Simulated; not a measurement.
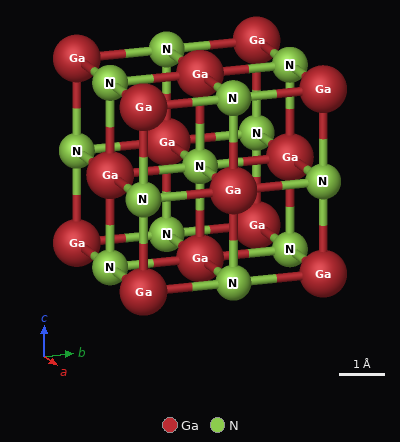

*The starting structure (ball-and-stick view of the cell 4 times as large as that of the calculation, set on its symmetry axes, seen slightly off an axis).*

**Geometry relaxation of GaN (part 1 of 2)**

System: GaN (Fm-3m, 2 atoms in the cell).
Method: DFT, PBE, PAW with the program's default frozen-core files, scalar-relativistic, no spin polarisation.

The structure was built on a prototype by a generator; it need not be a known phase. It belongs to a series of runs on one base structure; here: cell relaxed at zero pressure.

## The input
```yaml
crystal:
  lattice:
    - [0.0, 2.15443469, 2.15443469]
    - [2.15443469, 0.0, 2.15443469]
    - [2.15443469, 2.15443469, 0.0]
  atoms:
    - { symbol: Ga, position: [0.0, 0.0, 0.0] }
    - { symbol: "N", position: [0.5, 0.5, 0.5] }
kpoints:
  mp_grid: { grid: [16, 16, 16] }
scf:
  occupations: { method: fermi_dirac, width: 0.1 }
hamiltonian:
  xc: pbe
  pseudopotentials: { kind: paw }
output:
  forces: true
  stress: true
  write_density: true
  write_potential: true
  elf: true
  volumetric_format: npy
relax:
  f_tol: 0.005
  max_steps: 40
  cell: {}
```

Launch command:
```bash
dft run input.yaml --threads 1 --pin off --max-ram 3584MiB --backend cpu --events-out ev --progress --plain --runs-dir out
```

## The program's output
```
Engine: dft, x86_64-unknown-linux-gnu
Pseudopotentials: kind: paw
Pseudopotential: Ga, paw, valence charge 13, recommended cutoff 420 eV (normal), Ga.paw
Pseudopotential: N, paw, valence charge 5, recommended cutoff 420 eV (normal), N.paw
Functional definition: PBE
  parameter kappa = 0.804
  parameter beta = 0.06672455060314922
  exchange = pbe_x(kappa = kappa, mu = beta*pi^2/3)
  correlation = pbe_c(beta = beta)
Crystal: 2 atoms, lattice volume = 20.000 Å³
Basis set: ecut = 420 eV, 387 PW (Γ), exchange–correlation on 48×48×48 points (8 copies of the dense FFT grid, shifted against one another)
Bands: 13, of which v1, the nominal top of the filled ones, is band 9 counted from 1 (8 counted from 0)
Symmetry: 48 space group operations
Space group: Fm-3m (ITA 225), of the structure as read, at distance tolerance 2.7e-5 Å
k-points: 145 of 4096
Non-local potential: Ga, projectors of the file, l = 0: 2, l = 1: 2, l = 2: 3, l = 3: 1
Non-local potential: N, projectors of the file, l = 0: 2, l = 1: 2, l = 2: 1
PAW form: soft (Blöchl's): semilocal exchange-correlation on the pseudo side does not see the compensation charge
PAW one-centre angular grid: Ga, 590 points (default); XC on 64 Gauss nodes
PAW one-centre angular grid: N, 110 points (default); XC on 64 Gauss nodes
Initial density: superposition of atomic densities (neutral atoms: chi_scale 0, normalization atom), corrected by the library's trained network
Initial wavefunctions: pseudopotential atomic-orbital guess
Functional: x = pbe(κ = 0.804, μ = 0.2195149727645171), c = pbe(β = 0.06672455060314922)
SCF iter   1: F=—  HF=-4166.953528 eV  |F-HF|=—  |Δ(HF+E_count)|=         —  Δρ=2.37e-3  dr2=4.21e-4  ethr=1.77e-3  ⟨swp⟩=4.3  Hψ=9313  notcnv=0
preconditioner: auto → none  [insulator: Δε(μ)=0.288 eV  Ē_g=18.861 eV  σ=0.100 eV  W_gap=0.60  n_scr=8 (ndim 8)  ℏωp=35.2 eV  f_vac=0.000  D(μ)=0.03/eV (n_scr^D=0)  ε∞_Penn≈4.5]
SCF iter   2: F=—  HF=-4166.953546 eV  |F-HF|=—  |Δ(HF+E_count)|=   1.81e-5  Δρ=1.12e-3  dr2=8.04e-5  ethr=2.34e-6  ⟨swp⟩=2.1  Hψ=3910  notcnv=0
SCF iter   3: F=—  HF=-4166.953592 eV  |F-HF|=—  |Δ(HF+E_count)|=   4.53e-5  Δρ=1.49e-4  dr2=1.59e-6  ethr=4.47e-7  ⟨swp⟩=2.0  Hψ=3146  notcnv=0
SCF iter   4: F=—  HF=-4166.953591 eV  |F-HF|=—  |Δ(HF+E_count)|=   4.14e-7  Δρ=4.48e-5  dr2=2.30e-7  ethr=8.82e-9  ⟨swp⟩=2.0  Hψ=3120  notcnv=0
iter 5 did not close the SCF: its close was put off for the readings that it lacked (scf_convergence_deferred on its scf_iter line)
SCF iter   5: F=-4166.953591 eV  HF=-4166.953591 eV  |F-HF|=1.90e-10  |Δ(HF+E_count)|=   3.19e-7  Δρ=7.96e-6  dr2=4.23e-9  ethr=1.28e-9  ⟨swp⟩=2.0  Hψ=3120  notcnv=0
SCF iter   6: F=-4166.953591 eV  HF=-4166.953591 eV  |F-HF|=5.09e-11  |Δ(HF+E_count)|=   1.89e-9  Δρ=7.02e-7  dr2=4.58e-11  ethr=2.35e-11  ⟨swp⟩=4.5  Hψ=9475  notcnv=0
SCF 1 converged in 6 iterations: F = -4166.953591 eV  dr2 = 4.58e-11
  greatest PAW one-centre occupation: 0.997 electrons in one spin orbital (limit 2), on the Ga atom at site 0 (counted from 0), in its partial waves of l = 2
relax step   1: F+E_penalty+E_count = -4166.95359107 eV  Δ(F+E_penalty+E_count) = +0.000e0 eV  max|allowed force component| = 5.013e-30 eV/Å  Δτ_max = 0.0000 Å  P = -5.477 GPa  Ω = 20.000 Å³  (6 SCF iters, dr2 threshold 1.00e-7 eV, accepted)
Crystal: 2 atoms, lattice volume = 19.639 Å³
Initial density: handed on by an earlier stage of this run
Initial wavefunctions: those handed on with the density
iter 1 solved again at ethr=1.49e-5 eV; its pass at ethr=3.10e-3 eV (dr2=2.68e-3 eV) is discarded
SCF iter   1: F=—  HF=-4166.964098 eV  |F-HF|=—  |Δ(HF+E_count)|=         —  Δρ=3.73e-3  dr2=2.68e-3  ethr=1.49e-5  ⟨swp⟩=1.4  Hψ=10852  notcnv=0
preconditioner: auto → none  [metal: Δε(μ)=0.287 eV  Ē_g=19.028 eV  σ=0.100 eV  W_gap=0.46  n_scr=8 (ndim 8)  ℏωp=35.5 eV  f_vac=0.000  D(μ)=0.02/eV (n_scr^D=0)]
SCF iter   2: F=—  HF=-4166.963479 eV  |F-HF|=—  |Δ(HF+E_count)|=   6.19e-4  Δρ=1.41e-3  dr2=4.42e-4  ethr=1.49e-5  ⟨swp⟩=1.7  Hψ=2214  notcnv=0
SCF iter   3: F=—  HF=-4166.963379 eV  |F-HF|=—  |Δ(HF+E_count)|=   1.01e-4  Δρ=3.68e-4  dr2=1.07e-5  ethr=2.45e-6  ⟨swp⟩=2.5  Hψ=2727  notcnv=0
SCF iter   4: F=—  HF=-4166.963369 eV  |F-HF|=—  |Δ(HF+E_count)|=   9.67e-6  Δρ=1.05e-4  dr2=9.48e-7  ethr=5.94e-8  ⟨swp⟩=2.1  Hψ=2907  notcnv=0
iter 5 did not close the SCF: its close was put off for the readings that it lacked (scf_convergence_deferred on its scf_iter line)
SCF iter   5: F=-4166.963369 eV  HF=-4166.963369 eV  |F-HF|=3.20e-9  |Δ(HF+E_count)|=   1.54e-7  Δρ=7.53e-6  dr2=3.68e-9  ethr=5.26e-9  ⟨swp⟩=2.1  Hψ=2963  notcnv=0
SCF iter   6: F=-4166.963369 eV  HF=-4166.963369 eV  |F-HF|=7.28e-12  |Δ(HF+E_count)|=   2.11e-9  Δρ=4.93e-7  dr2=8.60e-12  ethr=2.04e-11  ⟨swp⟩=4.1  Hψ=9522  notcnv=0
SCF 2 converged in 6 iterations: F = -4166.963369 eV  dr2 = 8.60e-12
relax step   2: F+E_penalty+E_count = -4166.96336909 eV  Δ(F+E_penalty+E_count) = -9.778e-3 eV  max|allowed force component| = 2.514e-30 eV/Å  Δτ_max = 0.0000 Å  P = -1.940 GPa  Ω = 19.639 Å³  energy of the carried Pulay correction = +1.343e-3 eV  (6 SCF iters, dr2 threshold 2.00e-7 eV, accepted)
Crystal: 2 atoms, lattice volume = 19.446 Å³
Basis set: ecut = 420 eV, 339 PW (Γ), exchange–correlation on 48×48×48 points (8 copies of the dense FFT grid, shifted against one another)
iter 1 solved again at ethr=4.44e-6 eV; its pass at ethr=3.10e-3 eV (dr2=7.98e-4 eV) is discarded
SCF iter   1: F=—  HF=-4166.965427 eV  |F-HF|=—  |Δ(HF+E_count)|=         —  Δρ=2.04e-3  dr2=7.92e-4  ethr=4.44e-6  ⟨swp⟩=1.8  Hψ=10530  notcnv=0
preconditioner: auto → none  [insulator: Δε(μ)=0.442 eV  Ē_g=19.111 eV  σ=0.100 eV  W_gap=0.53  n_scr=8 (ndim 8)  ℏωp=35.7 eV  f_vac=0.000  D(μ)=0.02/eV (n_scr^D=0)  ε∞_Penn≈4.5]
SCF iter   2: F=—  HF=-4166.965243 eV  |F-HF|=—  |Δ(HF+E_count)|=   1.84e-4  Δρ=7.70e-4  dr2=1.30e-4  ethr=4.40e-6  ⟨swp⟩=1.7  Hψ=2322  notcnv=0
SCF iter   3: F=—  HF=-4166.965214 eV  |F-HF|=—  |Δ(HF+E_count)|=   2.91e-5  Δρ=2.00e-4  dr2=3.12e-6  ethr=7.23e-7  ⟨swp⟩=2.5  Hψ=2738  notcnv=0
SCF iter   4: F=—  HF=-4166.965211 eV  |F-HF|=—  |Δ(HF+E_count)|=   2.69e-6  Δρ=5.80e-5  dr2=2.81e-7  ethr=1.73e-8  ⟨swp⟩=2.1  Hψ=2925  notcnv=0
iter 5 did not close the SCF: its close was put off for the readings that it lacked (scf_convergence_deferred on its scf_iter line)
SCF iter   5: F=-4166.965211 eV  HF=-4166.965211 eV  |F-HF|=8.06e-10  |Δ(HF+E_count)|=   4.82e-8  Δρ=3.86e-6  dr2=9.70e-10  ethr=1.56e-9  ⟨swp⟩=2.2  Hψ=2955  notcnv=0
SCF iter   6: F=-4166.965211 eV  HF=-4166.965211 eV  |F-HF|=9.09e-12  |Δ(HF+E_count)|=  9.28e-10  Δρ=2.86e-7  dr2=3.24e-12  ethr=5.39e-12  ⟨swp⟩=4.0  Hψ=9377  notcnv=0
SCF 3 converged in 6 iterations: F = -4166.965211 eV  dr2 = 3.24e-12
relax step   3: F+E_penalty+E_count = -4166.96521129 eV  Δ(F+E_penalty+E_count) = -1.842e-3 eV  max|allowed force component| = 2.643e-29 eV/Å  Δτ_max = 0.0000 Å  P = +0.104 GPa  Ω = 19.446 Å³  energy of the carried Pulay correction = +2.069e-3 eV  (6 SCF iters, dr2 threshold 2.00e-7 eV, accepted)
Crystal: 2 atoms, lattice volume = 19.456 Å³
iter 1 solved again at ethr=1.16e-8 eV; its pass at ethr=3.10e-3 eV (dr2=2.08e-6 eV) is discarded
SCF iter   1: F=—  HF=-4166.965179 eV  |F-HF|=—  |Δ(HF+E_count)|=         —  Δρ=1.04e-4  dr2=2.06e-6  ethr=1.16e-8  ⟨swp⟩=1.8  Hψ=10196  notcnv=0
preconditioner: auto → none  [metal: Δε(μ)=0.411 eV  Ē_g=19.105 eV  σ=0.100 eV  W_gap=0.49  n_scr=8 (ndim 8)  ℏωp=35.7 eV  f_vac=0.000  D(μ)=0.02/eV (n_scr^D=0)]
SCF iter   2: F=—  HF=-4166.965178 eV  |F-HF|=—  |Δ(HF+E_count)|=   8.93e-7  Δρ=3.93e-5  dr2=3.40e-7  ethr=1.14e-8  ⟨swp⟩=1.7  Hψ=2351  notcnv=0
iter 3 did not close the SCF: its close was put off for the readings that it lacked (scf_convergence_deferred on its scf_iter line)
SCF iter   3: F=-4166.965178 eV  HF=-4166.965178 eV  |F-HF|=1.80e-8  |Δ(HF+E_count)|=   7.71e-8  Δρ=1.03e-5  dr2=8.22e-9  ethr=1.89e-9  ⟨swp⟩=2.5  Hψ=2761  notcnv=0
iter 4 did not close the SCF: its close was put off for the readings that it lacked (scf_convergence_deferred on its scf_iter line)
SCF iter   4: F=-4166.965178 eV  HF=-4166.965178 eV  |F-HF|=3.91e-11  |Δ(HF+E_count)|=   7.23e-9  Δρ=2.98e-6  dr2=7.35e-10  ethr=4.57e-11  ⟨swp⟩=2.1  Hψ=2936  notcnv=0
iter 5 did not close the SCF: its close was put off for the readings that it lacked (scf_convergence_deferred on its scf_iter line)
SCF iter   5: F=-4166.965178 eV  HF=-4166.965178 eV  |F-HF|=3.64e-12  |Δ(HF+E_count)|=  1.26e-10  Δρ=1.85e-7  dr2=2.23e-12  ethr=4.09e-12  ⟨swp⟩=2.1  Hψ=2845  notcnv=0
SCF iter   6: F=-4166.965178 eV  HF=-4166.965178 eV  |F-HF|=1.82e-12  |Δ(HF+E_count)|=  9.09e-13  Δρ=1.46e-8  dr2=8.70e-15  ethr=1.00e-12  ⟨swp⟩=3.8  Hψ=7498  notcnv=0
SCF 4 converged in 6 iterations: F = -4166.965178 eV  dr2 = 8.70e-15
relax step   4: F+E_penalty+E_count = -4166.96517767 eV  Δ(F+E_penalty+E_count) = +3.362e-5 eV  max|allowed force component| = 3.217e-30 eV/Å  Δτ_max = 0.0000 Å  P = -0.002 GPa  Ω = 19.456 Å³  energy of the carried Pulay correction = +2.032e-3 eV  (6 SCF iters, accepted)
Initial wavefunctions: pseudopotential atomic-orbital guess (no wavefunctions were taken with the density)
iter 1 solved again at ethr=9.00e-9 eV; its pass at ethr=3.10e-3 eV (dr2=1.62e-6 eV) is discarded
SCF iter   1: F=—  HF=-4166.963347 eV  |F-HF|=—  |Δ(HF+E_count)|=         —  Δρ=1.57e-4  dr2=8.26e-7  ethr=9.00e-9  ⟨swp⟩=3.0  Hψ=15093  notcnv=0
preconditioner: auto → none  [metal: Δε(μ)=0.412 eV  Ē_g=19.105 eV  σ=0.100 eV  W_gap=0.49  n_scr=8 (ndim 8)  ℏωp=35.7 eV  f_vac=0.000  D(μ)=0.02/eV (n_scr^D=0)]
SCF iter   2: F=—  HF=-4166.963348 eV  |F-HF|=—  |Δ(HF+E_count)|=   5.88e-7  Δρ=8.52e-5  dr2=2.90e-7  ethr=4.59e-9  ⟨swp⟩=2.0  Hψ=3132  notcnv=0
SCF iter   3: F=—  HF=-4166.963349 eV  |F-HF|=—  |Δ(HF+E_count)|=   4.77e-7  Δρ=1.57e-5  dr2=1.37e-8  ethr=1.61e-9  ⟨swp⟩=2.0  Hψ=3191  notcnv=0
SCF iter   4: F=—  HF=-4166.963348 eV  |F-HF|=—  |Δ(HF+E_count)|=   6.64e-9  Δρ=4.11e-6  dr2=9.92e-10  ethr=7.63e-11  ⟨swp⟩=2.0  Hψ=3191  notcnv=0
iter 5 did not close the SCF: its close was put off for the readings that it lacked (scf_convergence_deferred on its scf_iter line)
SCF iter   5: F=-4166.963348 eV  HF=-4166.963348 eV  |F-HF|=9.09e-13  |Δ(HF+E_count)|=  7.46e-10  Δρ=3.51e-7  dr2=1.11e-11  ethr=5.51e-12  ⟨swp⟩=3.0  Hψ=3202  notcnv=0
SCF iter   6: F=-4166.963348 eV  HF=-4166.963348 eV  |F-HF|=0.00e0  |Δ(HF+E_count)|=  1.82e-12  Δρ=1.77e-8  dr2=2.78e-14  ethr=1.00e-12  ⟨swp⟩=3.6  Hψ=7289  notcnv=0
SCF 5 converged in 6 iterations: F = -4166.963348 eV  dr2 = 2.78e-14
relax step   5: F+E_penalty+E_count = -4166.96334849 eV  Δ(F+E_penalty+E_count) = +1.829e-3 eV  max|allowed force component| = 5.506e-30 eV/Å  Δτ_max = 0.0000 Å  P = -0.119 GPa  Ω = 19.456 Å³  stress off target by 1.19e-1 GPa  SCF on the basis re-selected at this cell (its energy is not comparable with the rows above)  (6 SCF iters)
basis re-selected at this cell: Δ(F+E_penalty+E_count) = +1.829e-3 eV, ΔP = -0.117 GPa vs the last step (what re-selecting the basis moved, of the pressure what is left beyond the Pulay correction that the steps carried, after the strain that the cell walked since its last selection, with what the two solves' SCF thresholds leave and, on support functions, any second-order correction that the steps lacked; it is no measure of the basis error at this ecutwfc). This SCF's stress stands 1.19e-1 GPa from its target on what of the cell is left free (relax.cell.stress_tol is 5.00e-2 GPa) and its largest allowed force component is 5.51e-30 eV/Å (relax.f_tol is 5.00e-3 eV/Å): not within both, so this SCF does not close the relaxation
Crystal: 2 atoms, lattice volume = 19.445 Å³
iter 1 solved again at ethr=1.46e-8 eV; its pass at ethr=3.10e-3 eV (dr2=2.63e-6 eV) is discarded
SCF iter   1: F=—  HF=-4166.963395 eV  |F-HF|=—  |Δ(HF+E_count)|=         —  Δρ=1.17e-4  dr2=2.60e-6  ethr=1.46e-8  ⟨swp⟩=2.1  Hψ=10381  notcnv=0
preconditioner: auto → none  [metal: Δε(μ)=0.417 eV  Ē_g=19.109 eV  σ=0.100 eV  W_gap=0.50  n_scr=8 (ndim 8)  ℏωp=35.7 eV  f_vac=0.000  D(μ)=0.02/eV (n_scr^D=0)]
SCF iter   2: F=—  HF=-4166.963394 eV  |F-HF|=—  |Δ(HF+E_count)|=   1.02e-6  Δρ=4.42e-5  dr2=4.29e-7  ethr=1.44e-8  ⟨swp⟩=1.7  Hψ=2259  notcnv=0
iter 3 did not close the SCF: its close was put off for the readings that it lacked (scf_convergence_deferred on its scf_iter line)
SCF iter   3: F=-4166.963394 eV  HF=-4166.963394 eV  |F-HF|=2.02e-8  |Δ(HF+E_count)|=   9.76e-8  Δρ=1.11e-5  dr2=9.64e-9  ethr=2.38e-9  ⟨swp⟩=2.4  Hψ=2651  notcnv=0
iter 4 did not close the SCF: its close was put off for the readings that it lacked (scf_convergence_deferred on its scf_iter line)
SCF iter   4: F=-4166.963394 eV  HF=-4166.963394 eV  |F-HF|=1.91e-11  |Δ(HF+E_count)|=   8.08e-9  Δρ=3.27e-6  dr2=8.99e-10  ethr=5.35e-11  ⟨swp⟩=2.1  Hψ=2911  notcnv=0
iter 5 did not close the SCF: its close was put off for the readings that it lacked (scf_convergence_deferred on its scf_iter line)
SCF iter   5: F=-4166.963394 eV  HF=-4166.963394 eV  |F-HF|=0.00e0  |Δ(HF+E_count)|=  1.49e-10  Δρ=2.24e-7  dr2=3.44e-12  ethr=4.99e-12  ⟨swp⟩=2.2  Hψ=3095  notcnv=0
SCF iter   6: F=-4166.963394 eV  HF=-4166.963394 eV  |F-HF|=0.00e0  |Δ(HF+E_count)|=  2.73e-12  Δρ=1.63e-8  dr2=1.13e-14  ethr=1.00e-12  ⟨swp⟩=3.9  Hψ=7668  notcnv=0
SCF 6 converged in 6 iterations: F = -4166.963394 eV  dr2 = 1.13e-14
relax step   6: F+E_penalty+E_count = -4166.96339427 eV  Δ(F+E_penalty+E_count) = -4.577e-5 eV  max|allowed force component| = 1.131e-29 eV/Å  Δτ_max = 0.0000 Å  P = -0.001 GPa  Ω = 19.445 Å³  energy of the carried Pulay correction = +4.171e-5 eV  (6 SCF iters, accepted)
iter 1 solved again at ethr=7.43e-9 eV; its pass at ethr=3.10e-3 eV (dr2=1.34e-6 eV) is discarded
SCF iter   1: F=—  HF=-4166.963359 eV  |F-HF|=—  |Δ(HF+E_count)|=         —  Δρ=3.01e-6  dr2=3.21e-10  ethr=7.43e-9  ⟨swp⟩=3.0  Hψ=15111  notcnv=0
preconditioner: auto → none  [metal: Δε(μ)=0.415 eV  Ē_g=19.109 eV  σ=0.100 eV  W_gap=0.49  n_scr=8 (ndim 8)  ℏωp=35.7 eV  f_vac=0.000  D(μ)=0.02/eV (n_scr^D=0)]
SCF iter   2: F=—  HF=-4166.963358 eV  |F-HF|=—  |Δ(HF+E_count)|=   4.13e-7  Δρ=1.57e-6  dr2=8.98e-11  ethr=1.78e-12  ⟨swp⟩=2.0  Hψ=3200  notcnv=0
iter 3 did not close the SCF: its close was put off for the readings that it lacked (scf_convergence_deferred on its scf_iter line)
SCF iter   3: F=-4166.963358 eV  HF=-4166.963358 eV  |F-HF|=7.28e-12  |Δ(HF+E_count)|=  1.83e-10  Δρ=2.67e-7  dr2=3.04e-12  ethr=1.00e-12  ⟨swp⟩=2.1  Hψ=3197  notcnv=0
iter 4 did not close the SCF: its close was put off for the readings that it lacked (scf_convergence_deferred on its scf_iter line)
SCF iter   4: F=-4166.963358 eV  HF=-4166.963358 eV  |F-HF|=9.09e-13  |Δ(HF+E_count)|=  1.82e-12  Δρ=7.38e-8  dr2=3.15e-13  ethr=1.00e-12  ⟨swp⟩=1.0  Hψ=1885  notcnv=0
iter 5 did not close the SCF: its close was put off for the readings that it lacked (scf_convergence_deferred on its scf_iter line)
SCF iter   5: F=-4166.963358 eV  HF=-4166.963358 eV  |F-HF|=1.82e-12  |Δ(HF+E_count)|=    0.00e0  Δρ=1.14e-8  dr2=1.10e-14  ethr=1.00e-12  ⟨swp⟩=1.0  Hψ=1885  notcnv=0
iter 6 did not close the SCF: its close was put off for the readings that it lacked (scf_convergence_deferred on its scf_iter line)
SCF iter   6: F=-4166.963358 eV  HF=-4166.963358 eV  |F-HF|=2.73e-12  |Δ(HF+E_count)|=  9.09e-13  Δρ=3.54e-9  dr2=1.16e-15  ethr=1.00e-12  ⟨swp⟩=1.0  Hψ=1885  notcnv=0
SCF iter   7: F=-4166.963358 eV  HF=-4166.963358 eV  |F-HF|=1.82e-12  |Δ(HF+E_count)|=    0.00e0  Δρ=7.52e-10  dr2=6.31e-17  ethr=1.00e-12  ⟨swp⟩=2.2  Hψ=5621  notcnv=0
SCF 7 converged in 7 iterations: F = -4166.963358 eV  dr2 = 6.31e-17
relax step   7: F+E_penalty+E_count = -4166.96335849 eV  Δ(F+E_penalty+E_count) = +3.578e-5 eV  max|allowed force component| = 1.998e-29 eV/Å  Δτ_max = 0.0000 Å  P = -0.002 GPa  Ω = 19.445 Å³  stress off target by 2.20e-3 GPa  SCF on the basis re-selected at this cell (its energy is not comparable with the rows above)  (7 SCF iters)
```

Cost: the run behind this (2 atoms in its input) needed 13 s (wall time) on one thread of Intel Xeon Platinum 8488C (Sapphire Rapids), with a peak memory of 0.4 GiB. The host was shared, and the program was a development build.
